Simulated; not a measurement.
## Molecular dynamics, with input and output: SiNH₄Cl (part 2 of 3)

The same run, continued: SiNH₄Cl; UKS PBE0-D4/6-31G*. It belongs to a series of runs on one base structure; here: dynamics from the start.

Geometry of the input (Å):
```
Si -0.1094  0.2187  0.7231
Cl 1.6565  -1.2243  -0.2728
N  -0.6886  0.1163  -0.8374
H  0.3660  -0.5755  -1.2744
H  0.6677  1.2944  1.3290
H  -0.7273  -0.6253  1.7365
H  -1.1649  0.7956  -1.4042
```

Log, continued:
```
md step    87: t =    43.50 fs  T =  3125.4 K  F+E_penalty+E_count = -21945.83689063 eV  E_kin = 2.019929 eV  conserved = -21943.81696181 eV  (26 SCF iters, 3 dispersion substeps)
md step    88: t =    44.00 fs  T =  3374.7 K  F+E_penalty+E_count = -21946.00181891 eV  E_kin = 2.181084 eV  conserved = -21943.82073512 eV  (29 SCF iters, 3 dispersion substeps)
md step    89: t =    44.50 fs  T =  3516.0 K  F+E_penalty+E_count = -21946.09559857 eV  E_kin = 2.272365 eV  conserved = -21943.82323354 eV  (29 SCF iters, 3 dispersion substeps)
md step    90: t =    45.00 fs  T =  3513.1 K  F+E_penalty+E_count = -21946.09131724 eV  E_kin = 2.270522 eV  conserved = -21943.82079554 eV  (26 SCF iters, 3 dispersion substeps)
md step    91: t =    45.50 fs  T =  3435.9 K  F+E_penalty+E_count = -21946.03395148 eV  E_kin = 2.220596 eV  conserved = -21943.81335596 eV  (26 SCF iters, 3 dispersion substeps)
md step    92: t =    46.00 fs  T =  3436.8 K  F+E_penalty+E_count = -21946.03081464 eV  E_kin = 2.221195 eV  conserved = -21943.80961960 eV  (25 SCF iters, 3 dispersion substeps)
md step    93: t =    46.50 fs  T =  3584.0 K  F+E_penalty+E_count = -21946.13221216 eV  E_kin = 2.316361 eV  conserved = -21943.81585160 eV  (26 SCF iters, 3 dispersion substeps)
md step    94: t =    47.00 fs  T =  3759.4 K  F+E_penalty+E_count = -21946.25350610 eV  E_kin = 2.429715 eV  conserved = -21943.82379114 eV  (26 SCF iters, 3 dispersion substeps)
md step    95: t =    47.50 fs  T =  3800.6 K  F+E_penalty+E_count = -21946.28093579 eV  E_kin = 2.456353 eV  conserved = -21943.82458314 eV  (26 SCF iters, 3 dispersion substeps)
md step    96: t =    48.00 fs  T =  3673.0 K  F+E_penalty+E_count = -21946.19369831 eV  E_kin = 2.373845 eV  conserved = -21943.81985341 eV  (26 SCF iters, 3 dispersion substeps)
md step    97: t =    48.50 fs  T =  3458.9 K  F+E_penalty+E_count = -21946.05090348 eV  E_kin = 2.235519 eV  conserved = -21943.81538485 eV  (26 SCF iters, 3 dispersion substeps)
md step    98: t =    49.00 fs  T =  3248.5 K  F+E_penalty+E_count = -21945.91347341 eV  E_kin = 2.099491 eV  conserved = -21943.81398248 eV  (26 SCF iters, 3 dispersion substeps)
md step    99: t =    49.50 fs  T =  3075.1 K  F+E_penalty+E_count = -21945.80192396 eV  E_kin = 1.987409 eV  conserved = -21943.81451524 eV  (29 SCF iters, 3 dispersion substeps)
md step   100: t =    50.00 fs  T =  2930.8 K  F+E_penalty+E_count = -21945.70906186 eV  E_kin = 1.894179 eV  conserved = -21943.81488267 eV  (30 SCF iters, 3 dispersion substeps)
md step   101: t =    50.50 fs  T =  2807.9 K  F+E_penalty+E_count = -21945.62901689 eV  E_kin = 1.814721 eV  conserved = -21943.81429616 eV  (30 SCF iters, 3 dispersion substeps)
md step   102: t =    51.00 fs  T =  2717.7 K  F+E_penalty+E_count = -21945.56964508 eV  E_kin = 1.756476 eV  conserved = -21943.81316921 eV  (29 SCF iters, 3 dispersion substeps)
md step   103: t =    51.50 fs  T =  2684.7 K  F+E_penalty+E_count = -21945.54732630 eV  E_kin = 1.735104 eV  conserved = -21943.81222212 eV  (29 SCF iters, 3 dispersion substeps)
md step   104: t =    52.00 fs  T =  2729.7 K  F+E_penalty+E_count = -21945.57622557 eV  E_kin = 1.764175 eV  conserved = -21943.81205105 eV  (30 SCF iters, 3 dispersion substeps)
md step   105: t =    52.50 fs  T =  2856.0 K  F+E_penalty+E_count = -21945.65896224 eV  E_kin = 1.845837 eV  conserved = -21943.81312517 eV  (30 SCF iters, 3 dispersion substeps)
md step   106: t =    53.00 fs  T =  3038.4 K  F+E_penalty+E_count = -21945.77953630 eV  E_kin = 1.963727 eV  conserved = -21943.81580920 eV  (30 SCF iters, 3 dispersion substeps)
md step   107: t =    53.50 fs  T =  3216.6 K  F+E_penalty+E_count = -21945.89889713 eV  E_kin = 2.078876 eV  conserved = -21943.82002066 eV  (31 SCF iters, 3 dispersion substeps)
md step   108: t =    54.00 fs  T =  3303.0 K  F+E_penalty+E_count = -21945.95890040 eV  E_kin = 2.134703 eV  conserved = -21943.82419776 eV  (30 SCF iters, 3 dispersion substeps)
md step   109: t =    54.50 fs  T =  3225.8 K  F+E_penalty+E_count = -21945.90915604 eV  E_kin = 2.084856 eV  conserved = -21943.82429996 eV  (30 SCF iters, 3 dispersion substeps)
md step   110: t =    55.00 fs  T =  3015.0 K  F+E_penalty+E_count = -21945.76542140 eV  E_kin = 1.948613 eV  conserved = -21943.81680871 eV  (29 SCF iters, 3 dispersion substeps)
md step   111: t =    55.50 fs  T =  2846.1 K  F+E_penalty+E_count = -21945.64729349 eV  E_kin = 1.839402 eV  conserved = -21943.80789103 eV  (26 SCF iters, 3 dispersion substeps)
md step   112: t =    56.00 fs  T =  2893.0 K  F+E_penalty+E_count = -21945.68024469 eV  E_kin = 1.869737 eV  conserved = -21943.81050750 eV  (28 SCF iters, 3 dispersion substeps)
md step   113: t =    56.50 fs  T =  3099.7 K  F+E_penalty+E_count = -21945.82549102 eV  E_kin = 2.003346 eV  conserved = -21943.82214484 eV  (26 SCF iters, 3 dispersion substeps)
md step   114: t =    57.00 fs  T =  3226.1 K  F+E_penalty+E_count = -21945.91363647 eV  E_kin = 2.085013 eV  conserved = -21943.82862320 eV  (26 SCF iters, 3 dispersion substeps)
md step   115: t =    57.50 fs  T =  3110.2 K  F+E_penalty+E_count = -21945.83601958 eV  E_kin = 2.010153 eV  conserved = -21943.82586643 eV  (27 SCF iters, 3 dispersion substeps)
md step   116: t =    58.00 fs  T =  2779.8 K  F+E_penalty+E_count = -21945.61570908 eV  E_kin = 1.796599 eV  conserved = -21943.81911009 eV  (27 SCF iters, 3 dispersion substeps)
md step   117: t =    58.50 fs  T =  2364.9 K  F+E_penalty+E_count = -21945.34220214 eV  E_kin = 1.528436 eV  conserved = -21943.81376655 eV  (30 SCF iters, 3 dispersion substeps)
md step   118: t =    59.00 fs  T =  1981.6 K  F+E_penalty+E_count = -21945.09243652 eV  E_kin = 1.280733 eV  conserved = -21943.81170331 eV  (30 SCF iters, 3 dispersion substeps)
md step   119: t =    59.50 fs  T =  1683.4 K  F+E_penalty+E_count = -21944.89966975 eV  E_kin = 1.087984 eV  conserved = -21943.81168539 eV  (31 SCF iters, 3 dispersion substeps)
md step   120: t =    60.00 fs  T =  1478.4 K  F+E_penalty+E_count = -21944.76735586 eV  E_kin = 0.955480 eV  conserved = -21943.81187635 eV  (31 SCF iters, 3 dispersion substeps)
md step   121: t =    60.50 fs  T =  1365.4 K  F+E_penalty+E_count = -21944.69408593 eV  E_kin = 0.882458 eV  conserved = -21943.81162828 eV  (30 SCF iters, 3 dispersion substeps)
md step   122: t =    61.00 fs  T =  1349.5 K  F+E_penalty+E_count = -21944.68358077 eV  E_kin = 0.872195 eV  conserved = -21943.81138544 eV  (30 SCF iters, 3 dispersion substeps)
md step   123: t =    61.50 fs  T =  1434.5 K  F+E_penalty+E_count = -21944.73904282 eV  E_kin = 0.927134 eV  conserved = -21943.81190902 eV  (30 SCF iters, 3 dispersion substeps)
md step   124: t =    62.00 fs  T =  1606.9 K  F+E_penalty+E_count = -21944.85232444 eV  E_kin = 1.038529 eV  conserved = -21943.81379568 eV  (31 SCF iters, 3 dispersion substeps)
md step   125: t =    62.50 fs  T =  1823.4 K  F+E_penalty+E_count = -21944.99566698 eV  E_kin = 1.178486 eV  conserved = -21943.81718146 eV  (31 SCF iters, 3 dispersion substeps)
md step   126: t =    63.00 fs  T =  2011.9 K  F+E_penalty+E_count = -21945.12142097 eV  E_kin = 1.300276 eV  conserved = -21943.82114481 eV  (31 SCF iters, 3 dispersion substeps)
md step   127: t =    63.50 fs  T =  2097.9 K  F+E_penalty+E_count = -21945.17872486 eV  E_kin = 1.355845 eV  conserved = -21943.82287945 eV  (31 SCF iters, 3 dispersion substeps)
md step   128: t =    64.00 fs  T =  2069.1 K  F+E_penalty+E_count = -21945.15608141 eV  E_kin = 1.337268 eV  conserved = -21943.81881391 eV  (31 SCF iters, 3 dispersion substeps)
md step   129: t =    64.50 fs  T =  2034.8 K  F+E_penalty+E_count = -21945.12591887 eV  E_kin = 1.315066 eV  conserved = -21943.81085246 eV  (31 SCF iters, 3 dispersion substeps)
md step   130: t =    65.00 fs  T =  2160.0 K  F+E_penalty+E_count = -21945.20528978 eV  E_kin = 1.395994 eV  conserved = -21943.80929568 eV  (31 SCF iters, 3 dispersion substeps)
md step   131: t =    65.50 fs  T =  2469.0 K  F+E_penalty+E_count = -21945.41369779 eV  E_kin = 1.595741 eV  conserved = -21943.81795676 eV  (28 SCF iters, 3 dispersion substeps)
md step   132: t =    66.00 fs  T =  2783.1 K  F+E_penalty+E_count = -21945.62512297 eV  E_kin = 1.798745 eV  conserved = -21943.82637832 eV  (30 SCF iters, 3 dispersion substeps)
md step   133: t =    66.50 fs  T =  2908.6 K  F+E_penalty+E_count = -21945.70672036 eV  E_kin = 1.879845 eV  conserved = -21943.82687537 eV  (30 SCF iters, 3 dispersion substeps)
md step   134: t =    67.00 fs  T =  2801.6 K  F+E_penalty+E_count = -21945.63261477 eV  E_kin = 1.810688 eV  conserved = -21943.82192673 eV  (30 SCF iters, 3 dispersion substeps)
md step   135: t =    67.50 fs  T =  2543.5 K  F+E_penalty+E_count = -21945.46064185 eV  E_kin = 1.643838 eV  conserved = -21943.81680368 eV  (30 SCF iters, 3 dispersion substeps)
md step   136: t =    68.00 fs  T =  2237.3 K  F+E_penalty+E_count = -21945.26005811 eV  E_kin = 1.445979 eV  conserved = -21943.81407888 eV  (30 SCF iters, 3 dispersion substeps)
md step   137: t =    68.50 fs  T =  1947.0 K  F+E_penalty+E_count = -21945.07160312 eV  E_kin = 1.258336 eV  conserved = -21943.81326745 eV  (31 SCF iters, 3 dispersion substeps)
md step   138: t =    69.00 fs  T =  1697.7 K  F+E_penalty+E_count = -21944.91015465 eV  E_kin = 1.097224 eV  conserved = -21943.81293088 eV  (31 SCF iters, 3 dispersion substeps)
md step   139: t =    69.50 fs  T =  1501.7 K  F+E_penalty+E_count = -21944.78291217 eV  E_kin = 0.970568 eV  conserved = -21943.81234376 eV  (30 SCF iters, 3 dispersion substeps)
md step   140: t =    70.00 fs  T =  1374.0 K  F+E_penalty+E_count = -21944.69965316 eV  E_kin = 0.888044 eV  conserved = -21943.81160949 eV  (31 SCF iters, 3 dispersion substeps)
md step   141: t =    70.50 fs  T =  1331.6 K  F+E_penalty+E_count = -21944.67175265 eV  E_kin = 0.860633 eV  conserved = -21943.81111976 eV  (31 SCF iters, 3 dispersion substeps)
md step   142: t =    71.00 fs  T =  1385.5 K  F+E_penalty+E_count = -21944.70665345 eV  E_kin = 0.895425 eV  conserved = -21943.81122831 eV  (32 SCF iters, 3 dispersion substeps)
md step   143: t =    71.50 fs  T =  1532.4 K  F+E_penalty+E_count = -21944.80261080 eV  E_kin = 0.990409 eV  conserved = -21943.81220160 eV  (30 SCF iters, 3 dispersion substeps)
md step   144: t =    72.00 fs  T =  1749.4 K  F+E_penalty+E_count = -21944.94486159 eV  E_kin = 1.130650 eV  conserved = -21943.81421191 eV  (31 SCF iters, 3 dispersion substeps)
md step   145: t =    72.50 fs  T =  1990.7 K  F+E_penalty+E_count = -21945.10374502 eV  E_kin = 1.286611 eV  conserved = -21943.81713377 eV  (30 SCF iters, 3 dispersion substeps)
md step   146: t =    73.00 fs  T =  2194.1 K  F+E_penalty+E_count = -21945.23806054 eV  E_kin = 1.418053 eV  conserved = -21943.82000770 eV  (31 SCF iters, 3 dispersion substeps)
md step   147: t =    73.50 fs  T =  2306.0 K  F+E_penalty+E_count = -21945.31098234 eV  E_kin = 1.490374 eV  conserved = -21943.82060793 eV  (31 SCF iters, 3 dispersion substeps)
md step   148: t =    74.00 fs  T =  2328.6 K  F+E_penalty+E_count = -21945.32190606 eV  E_kin = 1.504950 eV  conserved = -21943.81695576 eV  (30 SCF iters, 3 dispersion substeps)
md step   149: t =    74.50 fs  T =  2347.2 K  F+E_penalty+E_count = -21945.32873171 eV  E_kin = 1.516990 eV  conserved = -21943.81174187 eV  (30 SCF iters, 3 dispersion substeps)
these checks for a lower state are left out or cut short: starts, cluster_reference, orbital_swaps, neighbouring_geometries, increment
652 factors; integrals over basis functions are off by at most 4.8e-4 eV
mean field -21945.30420584 eV, -806.4750545032 hartree, gradient 9.5e-6 eV, S^2 0.000000; 0 other end points of the search recorded, 0 dependent functions left out
the calculation of the forces begins
reference -21945.30422952 eV, -806.4750553734 hartree; 21, 21 occupied and 40, 40 virtual orbitals, 652 factors
652 factors; integrals over basis functions are off by at most 4.8e-4 eV
mean field evaluation 1088: about -21945.3042 eV, gradient 9.5e-6 eV
mean field -21945.30420584 eV, -806.4750545032 hartree, gradient 9.5e-6 eV, S^2 0.000000; 1 other end points of the search recorded, 0 dependent functions left out
the calculation of the forces begins
reference -21945.30422952 eV, -806.4750553734 hartree; 21, 21 occupied and 40, 40 virtual orbitals, 652 factors
md step   150: t =    75.00 fs  T =  2463.9 K  F+E_penalty+E_count = -21945.40443138 eV  E_kin = 1.592410 eV  conserved = -21943.81202115 eV  (27 SCF iters, 3 dispersion substeps)
```

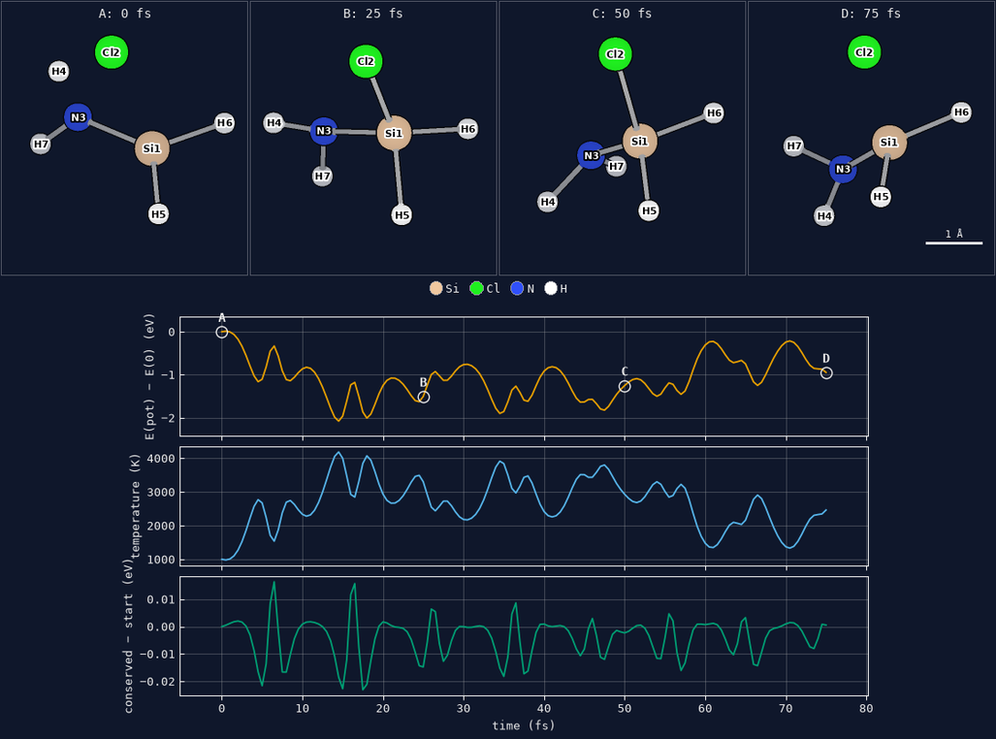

Figure 1. Frames of the molecular dynamics (ball-and-stick, seen at a tilt) above the curves, on which the letters mark them. The trajectory kept here has 151 frames over 75 fs. The temperature starts at 1000 K, ranges from 980 to 4187 K and averages 2575 K over the second half. The potential energy ends 0.946 eV below its first value. The conserved quantity stays within 0.039 eV. After an unweighted best fit of the last frame on the first, the root-mean-square displacement is 1.05 Å, and H4 has moved furthest (2.15 Å).

```
Total energy: -21945.40445506 eV, -806.4787385940 hartree
Atom 0 at    -0.012288     0.120335     0.308328 Å, force     0.833420    -2.006457    -1.729455 eV/Å
Atom 1 at     1.890330    -1.369505     0.057375 Å, force    -2.074671     1.216079    -0.369926 eV/Å
Atom 2 at    -1.379961     0.579200    -0.755298 Å, force     0.558814    -5.895703     0.802385 eV/Å
Atom 3 at    -1.261792     1.453094    -1.009584 Å, force     0.938568     6.420823    -0.804157 eV/Å
Atom 4 at     0.905360     1.170409     0.396100 Å, force     0.745358     1.838486     0.340490 eV/Å
Atom 5 at    -0.345654    -0.539928     1.517063 Å, force    -0.837350    -0.380350     1.006283 eV/Å
Atom 6 at    -1.478623     0.220565    -1.712937 Å, force    -0.164140    -1.192879     0.754380 eV/Å
Dipole moment:    -0.639882     0.649835    -0.263112 e Å
```

Trajectory as extended XYZ (Å, eV, eV/Å), 28 of the 151 frames kept, from step=0 to step=150:
```
7
Properties=species:S:1:pos:R:3:forces:R:3 step=0 time_fs=0.0 energy=-21944.45888 temperature=1000.0
Si   -0.1094    0.2187    0.7231    1.4976  -1.6661  -1.2041
Cl    1.6565   -1.2243   -0.2728   -0.3294   0.5138   1.2848
N    -0.6886    0.1163   -0.8374    2.1259  -1.5134  -1.1789
H     0.3660   -0.5755   -1.2744   -3.2675   2.1432   0.7328
H     0.6677    1.2944    1.3290    0.1564   0.5651   0.1604
H    -0.7273   -0.6253    1.7365   -0.1976  -0.2074   0.4397
H    -1.1649    0.7956   -1.4042    0.0146   0.1647  -0.2348
7
Properties=species:S:1:pos:R:3:forces:R:3 step=6 time_fs=3.0 energy=-21945.01201 temperature=1856.1
Si   -0.1033    0.2005    0.7113    2.5368  -2.2892  -0.9025
Cl    1.6494   -1.2167   -0.2604   -0.4193   0.5703   1.4919
N    -0.6909    0.1229   -0.8279    2.1036  -1.7360  -3.0587
H     0.2639   -0.4026   -1.3710   -3.5584   1.7836   1.5571
H     0.7345    1.2580    1.1653    0.4202   1.1961   0.6093
H    -0.6367   -0.6193    1.7778   -0.5196  -0.1909   0.4853
H    -1.1081    0.8004   -1.4247   -0.5634   0.6660  -0.1825
7
Properties=species:S:1:pos:R:3:forces:R:3 step=11 time_fs=5.5 energy=-21945.27518 temperature=2242.0
Si   -0.0923    0.1801    0.6993    3.9625  -1.8303   0.3257
Cl    1.6426   -1.2092   -0.2473   -0.8117   0.7505   1.5434
N    -0.6854    0.1219   -0.8326   -6.8816   3.6207   0.4765
H    -0.0162   -0.1605   -1.3733    5.2037  -2.9567  -3.9178
H     0.8122    1.2981    1.0654   -0.4685   0.2646   0.3820
H    -0.5927   -0.6253    1.8415   -0.4111   0.3035  -0.1797
H    -1.0953    0.8428   -1.4486   -0.5932  -0.1524   1.3698
7
Properties=species:S:1:pos:R:3:forces:R:3 step=17 time_fs=8.5 energy=-21945.59765 temperature=2746.1
Si   -0.0679    0.1507    0.6856    4.6675  -0.9956   0.1950
Cl    1.6328   -1.1986   -0.2281   -0.8863   0.6877   1.4789
N    -0.7107    0.1367   -0.8381   -0.8787   0.9516  -4.7504
H    -0.0335   -0.0492   -1.6337   -0.3763  -0.8763   2.0751
H     0.8670    1.3632    0.9765   -1.1206  -0.6800   0.3419
H    -0.5714   -0.6087    1.9017   -0.2296   0.5466  -0.7365
H    -1.1352    0.8932   -1.3762   -1.1759   0.3659   1.3960
7
Properties=species:S:1:pos:R:3:forces:R:3 step=22 time_fs=11.0 energy=-21945.30920 temperature=2318.4
Si   -0.0368    0.1237    0.6745    4.0985  -0.5682  -0.9879
Cl    1.6229   -1.1885   -0.2094   -0.8708   0.5963   1.4038
N    -0.7440    0.1564   -0.8566    1.4727  -0.3142  -5.2427
H     0.0368   -0.0506   -1.8290   -2.9182   0.4405   4.5043
H     0.8438    1.3790    0.9254   -0.9428  -0.7232   0.4557
H    -0.5700   -0.5614    1.9077   -0.2102   0.3196  -0.6119
H    -1.2395    0.9545   -1.2270   -0.6292   0.2492   0.4787
7
Properties=species:S:1:pos:R:3:forces:R:3 step=28 time_fs=14.0 energy=-21946.44472 temperature=4055.8
Si    0.0117    0.0896    0.6580    2.1271  -0.6020  -2.8686
Cl    1.6091   -1.1751   -0.1838   -0.7025   0.4298   1.1878
N    -0.7769    0.1796   -0.9068   -0.2929   0.9208  -0.4188
H    -0.0982   -0.0181   -1.7276   -1.8082   0.7739   1.9384
H     0.7480    1.3482    0.9009   -0.0778   0.1489   0.6141
H    -0.5863   -0.4827    1.8715   -0.3456  -0.1896  -0.0212
H    -1.4003    1.0299   -1.0111    1.1000  -1.4819  -0.4317
```

Timing: the PBE0-D4/6-31G* dynamics run behind this (7 atoms in its input) took 8.4 min of wall time on one thread of Arm Neoverse V2, with a peak memory of 0.15 GiB. Command: `dft run input.yaml --threads 1 --pin off --max-ram 2048MiB --backend cpu --events-out ev --progress --plain --runs-dir out`. The host was shared, and the program was a development build.
